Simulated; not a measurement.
# Lu/ZrO₂/Lu, plane by plane

A film of ZrO₂ between Lu on both sides, with empty space beyond the electrodes. The picture shows the structure after relaxing the atoms with PBE.

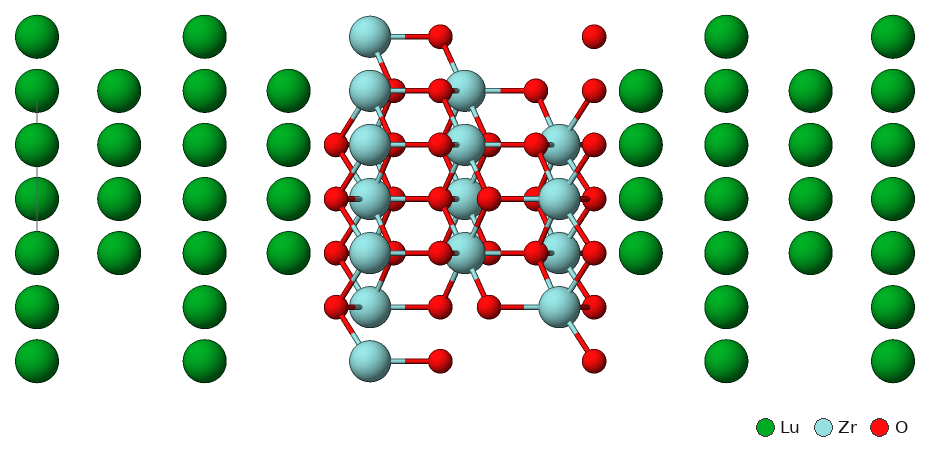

ZrO₂ has the fluorite structure here. Left to right the picture shows four planes of Lu, nine planes that each hold Zr or O, and four planes of Lu. From its first to its last plane the ZrO₂ film measures 8.40 Å. Next to it the electrodes' nearest planes stand 1.54 Å away on the left and 1.52 Å on the right. To share one net in the plane, the materials are stretched (+) or compressed (−) along the interface: ZrO₂ by −2.8 %.

| plane | atoms | distance to the next (Å) |
| --- | --- | --- |
| 1 | 1 Lu | 2.68 |
| 2 | 1 Lu | 2.78 |
| 3 | 1 Lu | 2.73 |
| 4 | 1 Lu | 1.54 |
| 5 | 1 O | 1.11 |
| 6 | 1 Zr | 0.76 |
| 7 | 1 O | 1.52 |
| 8 | 1 O | 0.80 |
| 9 | 1 Zr | 0.79 |
| 10 | 1 O | 1.52 |
| 11 | 1 O | 0.76 |
| 12 | 1 Zr | 1.13 |
| 13 | 1 O | 1.52 |
| 14 | 1 Lu | 2.78 |
| 15 | 1 Lu | 2.75 |
| 16 | 1 Lu | 2.68 |
| 17 | 1 Lu |  |

Cost of the run (relaxation of atoms, PBE, Lu8Zr3O6, 17 atoms, k-mesh 8×8×1, cutoff 420 eV): 2.2 min of wall time on 4 threads of Arm Neoverse V2, shared host.
